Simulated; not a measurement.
**A low-energy model for KVF3 (cubic perovskite) (Pm-3m): bands, U and J**

How strongly is the local Coulomb interaction screened in KVF3 (cubic perovskite) (Pm-3m)?

Main program and level: unnamed code; non-magnetic LDA, then constrained RPA, plane waves, PAW.

The structure was built from a prototype and need not be the compound's stable phase.

### 1. The starting structure

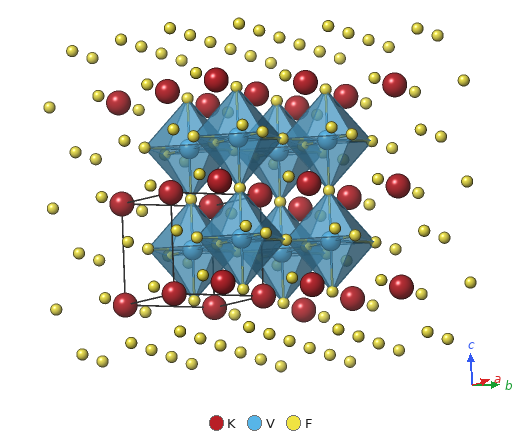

The cell as given, from a free direction (potassium red, vanadium blue, fluorine yellow). 2×2×2 cells are drawn. Some periodic images of atoms are drawn too.

The structure was relaxed with LDA. The structure type comes from a generator and need not be one that this composition takes. The structure was generated from a model, not taken from a measurement. The runs that relaxed it are not among those shown. The program's search for lower electronic states was switched off, so nothing shows that the state found is the lowest. The default PAW set here is soft_2. Its files were made with PBE.

### 2. LDA bands and orbital weights

This step: DFT, LDA, plane waves, PAW.

input.yaml

```yaml
crystal:
  lattice:
    - [0.0, -3.95648778, 0.0]
    - [0.0, 0.0, 3.95648778]
    - [-3.95648778, 0.0, 0.0]
  atoms:
    - { symbol: K, position: [0.0, 0.0, 0.0] }
    - { symbol: V, position: [0.5, 0.5, 0.5] }
    - { symbol: F, position: [0.5, 0.5, 0.0] }
    - { symbol: F, position: [0.5, 0.0, 0.5] }
    - { symbol: F, position: [0.0, 0.5, 0.5] }
kpoints:
  mp_grid: { grid: [6, 6, 6] }
  band_path:
    path:
      - [[0.0, 0.0, 0.0], [0.0, 0.5, 0.0], [0.5, 0.5, 0.0], [0.0, 0.0, 0.0], [0.5, 0.5, 0.5], [0.0, 0.5, 0.0]]
      - [[0.5, 0.5, 0.5], [0.5, 0.5, 0.0]]
    npoints: 10
hamiltonian:
  xc: lda
scf:
  occupations: { method: gaussian, width: 0.08 }
  n_extra_bands: 19
  max_iter: 150
  lower_state_search: "off"
output:
  eigenvalues: true
  forces: true
  stress: true
  fatbands: true
  write_density: true
  write_potential: true
  elf: true
  volumetric_format: npy
```

Started as:

```console
dft run input.yaml --threads 4 --pin off --max-ram 9216MiB --backend cpu --events-out ev --progress --plain --runs-dir out
```

Numbers of over 12 decimals in the logs are rounded to 6 here.

What it wrote:

```text
scf.n_extra_bands = 19 over 22 filled bands (N_el = 43.0): the run solves 41 bands
Engine: dft, aarch64-unknown-linux-gnu
Pseudopotentials: kind: paw
Pseudopotential: K, paw, valence charge 9, recommended cutoff 420 eV (normal), K.paw
Pseudopotential: V, paw, valence charge 13, recommended cutoff 420 eV (normal), V.paw
Pseudopotential: F, paw, valence charge 7, recommended cutoff 420 eV (normal), F.paw
Functional definition: SPW92
  exchange = slater_x
  correlation = pw_c
Crystal: 5 atoms, lattice volume = 61.934 Å³
Basis set: ecut = 420 eV, 1213 PW (Γ)
Bands: 41, of which v1, the nominal top of the filled ones, is band 22 counted from 1 (21 counted from 0)
Symmetry: 48 space group operations
Space group: Pm-3m (ITA 221), of the structure as read, at distance tolerance 4.0e-5 Å
k-points: 20 of 216
Non-local potential: K, projectors of the file, l = 0: 3, l = 1: 2, l = 2: 2
Non-local potential: V, projectors of the file, l = 0: 3, l = 1: 2, l = 2: 3, l = 3: 1
Non-local potential: F, projectors of the file, l = 0: 2, l = 1: 2, l = 2: 1
PAW form: soft (Blöchl's): semilocal exchange-correlation on the pseudo side does not see the compensation charge
PAW frozen core: K, regenerated for the run's functional, and the local potential with it (the file was generated under x = pbe(κ = 0.804, μ = 0.219515), c = pbe(β = 0.066725))
PAW frozen core: V, regenerated for the run's functional, and the local potential with it (the file was generated under x = pbe(κ = 0.804, μ = 0.219515), c = pbe(β = 0.066725))
PAW frozen core: F, regenerated for the run's functional, and the local potential with it (the file was generated under x = pbe(κ = 0.804, μ = 0.219515), c = pbe(β = 0.066725))
PAW one-centre angular grid: K, 110 points (default); XC on 64 Gauss nodes
PAW one-centre angular grid: V, 590 points (default); XC on 64 Gauss nodes
PAW one-centre angular grid: F, 110 points (default); XC on 64 Gauss nodes
Initial density: superposition of atomic densities (neutral atoms: chi_scale 0, normalization atom), corrected by the library's trained network
Initial wavefunctions: pseudopotential atomic-orbital guess
Functional: x = slater, c = lda
SCF iter   1: F=—  HF=-6741.683840 eV  |F-HF|=—  |Δ(HF+E_count)|=         —  Δρ=2.05e-2  dr2=1.74e-1  ethr=1.77e-3  ⟨swp⟩=5.3  Hψ=3487  notcnv=0  defer=135
preconditioner: auto → LDOS  [metal: Δε(μ)=0.065 eV  Ē_g=20.492 eV  σ=0.080 eV  W_gap=0.39  n_scr=18 (ndim 8)  ℏωp=27.1 eV  f_vac=0.044  D(μ)=10.32/eV (n_scr^D=170)  β→1.0]
SCF iter   2: F=—  HF=-6741.636070 eV  |F-HF|=—  |Δ(HF+E_count)|=   4.78e-2  Δρ=9.94e-3  dr2=2.48e-2  ethr=4.05e-4  ⟨swp⟩=2.1  Hψ=1471  notcnv=0  defer=213
SCF iter   3: F=—  HF=-6741.628533 eV  |F-HF|=—  |Δ(HF+E_count)|=   7.54e-3  Δρ=2.67e-3  dr2=3.39e-3  ethr=5.76e-5  ⟨swp⟩=2.0  Hψ=1214  notcnv=0  defer=213
SCF iter   4: F=—  HF=-6741.627873 eV  |F-HF|=—  |Δ(HF+E_count)|=   6.59e-4  Δρ=1.04e-3  dr2=6.87e-4  ethr=7.88e-6  ⟨swp⟩=2.5  Hψ=945  notcnv=0  defer=213
SCF iter   5: F=—  HF=-6741.627781 eV  |F-HF|=—  |Δ(HF+E_count)|=   9.28e-5  Δρ=6.25e-4  dr2=3.12e-4  ethr=1.60e-6  ⟨swp⟩=1.0  Hψ=607  notcnv=0  defer=213
SCF iter   6: F=—  HF=-6741.627717 eV  |F-HF|=—  |Δ(HF+E_count)|=   6.35e-5  Δρ=4.19e-4  dr2=1.02e-4  ethr=7.26e-7  ⟨swp⟩=1.8  Hψ=639  notcnv=0  defer=213
SCF iter   7: F=—  HF=-6741.627691 eV  |F-HF|=—  |Δ(HF+E_count)|=   2.65e-5  Δρ=9.12e-5  dr2=4.61e-6  ethr=2.37e-7  ⟨swp⟩=2.0  Hψ=872  notcnv=0  defer=213
SCF iter   8: F=—  HF=-6741.627697 eV  |F-HF|=—  |Δ(HF+E_count)|=   6.82e-6  Δρ=1.21e-5  dr2=4.08e-8  ethr=2.33e-10  ⟨swp⟩=13.4  Hψ=5808  notcnv=0
SCF iter   9: F=-6741.627698 eV  HF=-6741.627698 eV  |F-HF|=1.16e-10  |Δ(HF+E_count)|=   6.38e-8  Δρ=1.81e-6  dr2=1.26e-9  ethr=9.49e-11  ⟨swp⟩=4.7  Hψ=3133  notcnv=0
SCF 1 converged in 9 iterations: F = -6741.627698 eV  dr2 = 1.26e-9
  greatest PAW one-centre occupation: 1.000 electrons in one spin orbital (limit 2), on the V atom at site 1 (counted from 0), in its partial waves of l = 0
NSCF: frozen V_eff on 62 k-points
SCF converged after 9 iterations
Free energy (F): -6741.627698 eV
Harris-Foulkes:  -6741.627698 eV  (|F-HF|=1.16e-10)
Internal energy: -6741.593969 eV  (E = F + TS)
E sigma→0 (E₀):  -6741.610833 eV
Entropy (-TS):   -0.033729 eV (-6.746 meV/atom)
Fermi energy:    11.108204 eV
--- Per-component energies (eV) ---
  E_band       = -362.604063
  E_kinetic    = 1209.394059
  E_local      = -3475.167249  (includes V_loc(G=0)·N_el)
  E_nonlocal   = 207.665800
  E_hartree    = 1380.475637
  E_xc         = -495.905729
  E_vxc        = -630.831840  (∫ρ·V_xc dr)
  E_paw        = -2370.077517  (= ΣΔE_a)
  E_vpaw       = -434.621099  (= ΣTr[D̂ρ^β])
  E_aug_tail   = 0.006370  (compensation charges beyond the density's cutoff)
  E_ewald      = -3198.928745
  E_core_change = 0.943405  (= ΣΔE_core)
  E_smearing   = -0.033729  (= −TS)
  E_closure    = -0.000000  (closes the sum)
  Σ components = -6741.627698   (vs F -6741.627698, Δ=0.00e0)
--- Forces (eV/Å), atoms counted from 1 ---
  atom   1  K     -0.00000000     0.00000000     0.00000000
  atom   2  V     -0.00000000     0.00000000     0.00000000
  atom   3  F     -0.00000000     0.00000000    -0.00000000
  atom   4  F     -0.00000000     0.00000000     0.00000000
  atom   5  F     -0.00000000     0.00000000     0.00000000
  max |Σ_I F_I| component: 1.21e-28 eV/Å
--- Stress (GPa, compression-positive) ---
        0.011975       0.000000      -0.000000
        0.000000       0.011975       0.000000
       -0.000000       0.000000       0.011975
  P = ⅓ Tr σ = 0.0120 GPa (0.120 kbar)
--- Band table (eV; the first three rows and the last of 20) ---
  k-point 0: bands = [... 18 lower, 3.3686, 3.3686, 10.2191, 10.2191, 10.2191, 11.5430, 11.7851, 11.7851, ... 15 higher]
  k-point 1: bands = [... 18 lower, 3.3048, 3.3048, 10.2498, 10.4545, 10.4545, 11.8020, 11.9306, 12.2494, ... 15 higher]
  k-point 2: bands = [... 18 lower, 3.2066, 3.2066, 10.3128, 10.9300, 10.9300, 11.8290, 12.5433, 13.3583, ... 15 higher]
  k-point 19: bands = [... 18 lower, 3.7145, 3.7145, 11.8135, 11.8135, 11.8135, 14.2758, 14.2758, 14.6222, ... 15 higher]
```

The job ended after 4.6 s (4 threads of Arm Neoverse N1, shared host; peak memory 0.38 GiB; 17 s of CPU time).

In the SCF lines HF is the Harris–Foulkes energy and dr2 the Hartree energy of the density residual, in eV; the loop may stop once dr2 is under the threshold and the program's other checks hold. Hψ counts applications of the Hamiltonian.

This step gave:

```
pressure : 0.01198 GPa
```

Electronic bands along the path, in eV, zero at the Fermi level:

```csv
point,band 18,band 19,band 20,band 21,band 22,band 23,band 24,band 25
Γ,-7.74,-7.74,-7.74,-0.89,-0.89,-0.89,0.43,0.68
X,-8.32,-7.94,-7.94,-0.76,0.06,0.06,0.73,1.73
M,-8.27,-8.27,-7.42,0.05,0.05,0.67,1.16,3.16
Γ,-7.74,-7.74,-7.74,-0.89,-0.89,-0.89,0.43,0.68
R,-7.39,-7.39,-7.39,0.71,0.71,0.71,3.17,3.17
X,-8.32,-7.94,-7.94,-0.76,0.06,0.06,0.73,1.73
jump to R,-7.39,-7.39,-7.39,0.71,0.71,0.71,3.17,3.17
M,-8.27,-8.27,-7.42,0.05,0.05,0.67,1.16,3.16
```

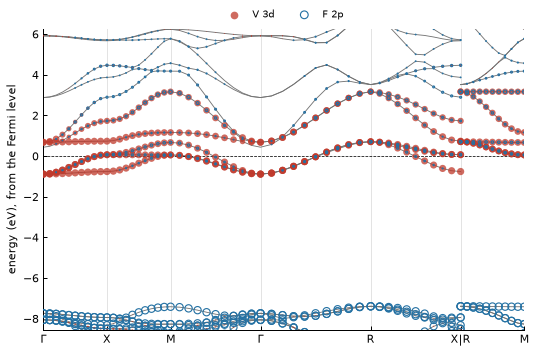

Electronic bands along the path; dots are coloured as in the legend, and their area grows with the weight.

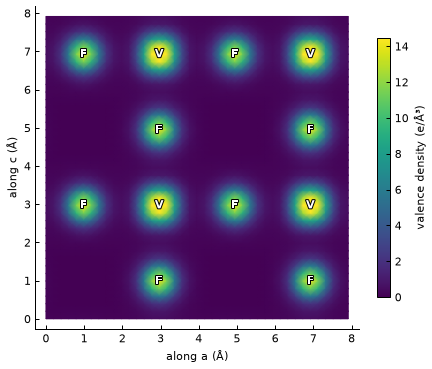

Valence density in the ac plane at fractional y = 0.500, with atoms of V and F within 0.2 Å of it. It is the smooth field of the valence electrons, not physical close to the nuclei. The map starts off the cell's origin, so that atoms lie inside it.

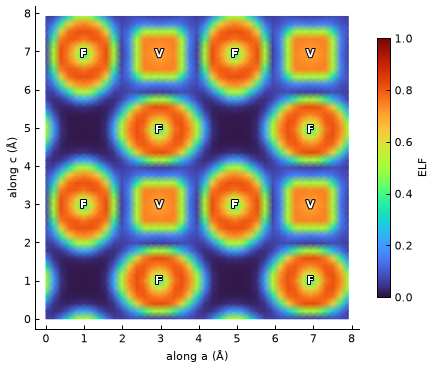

ELF in the ac plane at fractional y = 0.500, with atoms of V and F within 0.2 Å of it. It is the smooth field of the valence electrons, not physical close to the nuclei. The map starts off the cell's origin, so that atoms lie inside it.

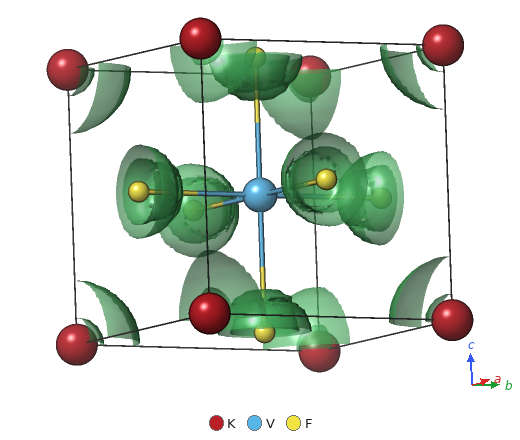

Surface of ELF = 0.8.

### 3. Constrained RPA: V t2g, bands v2 to c1, 4×4×4 mesh, medium accuracy

Constrained RPA screens the interaction with every transition except those inside the target bands, which a later many-body model would treat itself.

This step: constrained RPA on LDA, plane waves, PAW.

input.yaml, the sections that differ from step 2:

```yaml
kpoints:
  mp_grid: { grid: [6, 6, 6] }
output:
  crpa:
    kmesh: [4, 4, 4]
    target_bands: [v2, c1]
    projections: [{ species: V, l: d, shell: 3, orbitals: [dxz, dyz, dxy] }]
  local_orbitals:
    kmesh: [8, 8, 8]
    orbitals: [{ species: V, l: d, shell: 3, orbitals: [dxz, dyz, dxy] }]
    window: { bands: [v2, c1] }
    seedname: lo
# crystal, hamiltonian, scf: as in step 2
```

What it wrote:

```text
[...]
Crystal: 5 atoms, lattice volume = 61.934 Å³
Basis set: ecut = 420 eV, 1213 PW (Γ)
Bands: 41, of which v1, the nominal top of the filled ones, is band 22 counted from 1 (21 counted from 0)
Symmetry: 48 space group operations
[...]
k-points: 20 of 216
[...]
SCF iter   1: F=—  HF=-6741.683843 eV  |F-HF|=—  |Δ(HF+E_count)|=         —  Δρ=2.05e-2  dr2=1.74e-1  ethr=1.77e-3  ⟨swp⟩=5.3  Hψ=3487  notcnv=0  defer=135
[...]
SCF iter   8: F=-6741.627698 eV  HF=-6741.627697 eV  |F-HF|=5.74e-8  |Δ(HF+E_count)|=   8.61e-7  Δρ=1.22e-5  dr2=4.11e-8  ethr=2.33e-10  ⟨swp⟩=8.7  Hψ=4018  notcnv=0
SCF 1 converged in 8 iterations: F = -6741.627698 eV  dr2 = 4.11e-8
[...]
NSCF: frozen V_eff on 38 k-points
[...]
cRPA screening: q 1/64
cRPA screening: q 2/64
cRPA screening: q 8/64 (q-point 3)
cRPA screening: q 11/64 (q-point 6)
cRPA screening: q 23/64 (q-point 7)
cRPA screening: q 35/64 (q-point 11)
cRPA screening: q 38/64 (q-point 22)
cRPA screening: q 46/64 (q-point 23)
cRPA screening: q 58/64 (q-point 27)
cRPA screening: q 64/64 (q-point 43)
SCF converged after 8 iterations
Free energy (F): -6741.627698 eV
[...]
Internal energy: -6741.593969 eV  (E = F + TS)
E sigma→0 (E₀):  -6741.610833 eV
Entropy (-TS):   -0.033729 eV (-6.746 meV/atom)
Fermi energy:    11.108227 eV
[...]
--- Band table (eV; the first three rows and the last of 20) ---
  k-point 0: bands = [... 18 lower, 3.3685, 3.3685, 10.2191, 10.2191, 10.2191, 11.5429, 11.7851, 11.7851, ... 15 higher]
  k-point 1: bands = [... 18 lower, 3.3047, 3.3047, 10.2498, 10.4545, 10.4545, 11.8021, 11.9306, 12.2494, ... 15 higher]
  k-point 2: bands = [... 18 lower, 3.2065, 3.2065, 10.3128, 10.9300, 10.9300, 11.8291, 12.5433, 13.3583, ... 15 higher]
  k-point 19: bands = [... 18 lower, 3.7144, 3.7144, 11.8136, 11.8136, 11.8136, 14.2758, 14.2758, 14.6222, ... 15 higher]
--- cRPA (band scheme, projected local orbitals): target bands 21..23 (1-based), 3 Wannier function(s), 4×4×4 mesh, 46 bands' worth read of 51 solved, ecut_chi 136.0 eV, v(q+G=0) probe_charge, pair densities all_electron ---
  bands read: the sum over 46 bands ends inside a degenerate multiplet in 25 slots, whose members it reads at an even weight; the widest, k=0: bands 45 to 47 (counted from 1) at 2/3 each
  χ-basis size per q: N_G = 208..251
  window electrons = 3.0000, filled by tetrahedron_uncorrected; constrained ε̄⁻¹(q = 0, 0) head = 0.379991; min gauge Gram eig = 0.8746
  Kanamori averages over each shell's own Wannier functions (sites counted from 0, functions from 1):
    Site 1, 3D, 3 of 5 d orbitals (Wannier functions 1, 2, 3; wannier90's mr 2, 3, 5):
      screened: U = 6.5355 eV, U' = 5.5499 eV, J = 0.4718 eV
      screened, to within: U = 8.3e-3 eV, U' = 8.3e-3 eV, J = 1.4e-3 eV
      bare: V = 17.3939 eV, V' = 16.1247 eV, J = 0.6330 eV
  Hermiticity witness max|P − P†| over intra, direct and exchange elements: 1.78e-15 eV (screened), 1.39e-19 eV (bare)
  Reality witness max|Im| over intra, direct and exchange elements: 1.28e-19 eV (screened), 9.69e-20 eV (bare)
```

It took 52 s on 4 threads; peak memory 0.53 GiB; 3.3 min of CPU time.

Numbers from this step:

* U: 6.535 eV
* U prime (inter-orbital): 5.550 eV
* J: 0.4718 eV
* bare V: 17.39 eV
* bare J: 0.6330 eV
* stated bound on U: 0.008244 eV
* U over bare V: 0.3757
* electrons in the window: 3.000
* head of the constrained inverse dielectric matrix: 0.3800
* least eigenvalue of the projection's overlap: 0.8746
* target functions: 3
* bands in the sums: 46
* r.m.s. miss of the model bands: 4.98e-5 eV
* width of the target bands: 1.594 eV
* weight of the projected orbitals in the window: 0.9203

On the V t2g shell, screening brings the on-site interaction from 17.4 eV down to U = 6.54 eV.

Kanamori averages over each shell's functions. Crpa shells, by row:

```csv
site,element,shell,orbitals,U (eV),U' (eV),J (eV),bare V (eV),bare V' (eV),bare J (eV),bound on U (eV)
2,V,3D,3,6.535,5.55,0.4718,17.39,16.12,0.633,0.008244
```

Density-density elements U_iijj, eV. U matrix, by row:

```csv
orbital,V2 dxz,V2 dyz,V2 dxy
V2 dxz,6.535,5.55,5.55
V2 dyz,5.55,6.535,5.55
V2 dxy,5.55,5.55,6.535
```

Exchange elements U_ijji, eV. J matrix, by row:

```csv
orbital,V2 dxz,V2 dyz,V2 dxy
V2 dxz,-,0.472,0.472
V2 dyz,0.472,-,0.472
V2 dxy,0.472,0.472,-
```

Projected local orbitals of the target window. Electronic bands along the path, in eV, zero at the Fermi level; # counts the bands kept:

```csv
point,#1,#2,#3
Γ,-0.89,-0.89,-0.89
X,-0.76,0.06,0.06
M,0.05,0.05,0.67
Γ,-0.89,-0.89,-0.89
R,0.71,0.71,0.71
X,-0.76,0.06,0.06
jump to R,0.71,0.71,0.71
M,0.05,0.05,0.67
```

The same for Kohn-Sham, solved directly:

```csv
point,#1,#2,#3
Γ,-0.89,-0.89,-0.89
X,-0.76,0.06,0.06
M,0.05,0.05,0.67
Γ,-0.89,-0.89,-0.89
R,0.71,0.71,0.71
X,-0.76,0.06,0.06
R,0.71,0.71,0.71
M,0.05,0.05,0.67
```

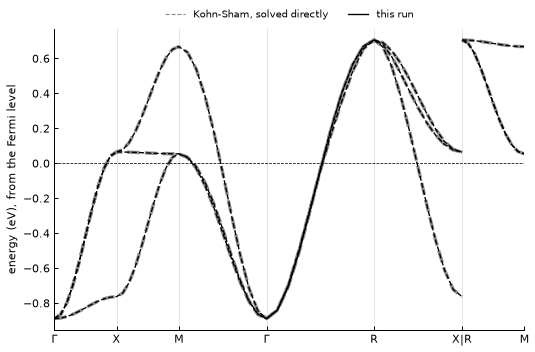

Electronic bands along the path; dashed: Kohn-Sham, solved directly.

Onsite levels, by row:

```csv
orbital,level less Fermi level (eV)
V2 dxz,-0.0203
V2 dyz,-0.0203
V2 dxy,-0.0203
```

Largest distinct elements between sites. Hoppings, by row:

```csv
from,to,cell,distance (Å),t (eV)
V2 dxz,V2 dxz,0 -1 0,3.956,-0.1861
V2 dyz,V2 dyz,1 -1 0,5.595,-0.0162
V2 dxz,V2 dxz,-1 0 0,3.956,-0.0074
V2 dxy,V2 dxy,-2 0 0,7.913,0.0041
V2 dxy,V2 dxy,1 1 0,5.595,-0.0037
V2 dxz,V2 dxz,-1 1 1,6.853,-0.0028
V2 dyz,V2 dxy,0 -1 -1,5.595,-0.0017
V2 dxy,V2 dxy,1 0 2,8.847,-0.0014
V2 dxy,V2 dxz,1 1 -2,9.691,-6.00e-4
V2 dxz,V2 dxz,0 2 -2,11.19,-5.00e-4
V2 dxy,V2 dxy,2 -1 -1,9.691,4.00e-4
V2 dxz,V2 dyz,2 0 1,8.847,-3.00e-4
```

(Continued in part 2 of 2.)

[Paths, hosts, dates, memory and timing lines, banners, echoed tables and standing remarks are left out of the program output.]

[Logs are printed without paths, hosts, clocks, repeated set-up lines and the standing remarks that a program may print on its own settings, such as how far it seeks lower states.]

[Runs of the session that timed out or met a known fault of the program may be left out.]

[Hosts, paths, dates, database ids (printed as entryN), source tags and the programs' standing remarks are cut or masked in the printed files.]
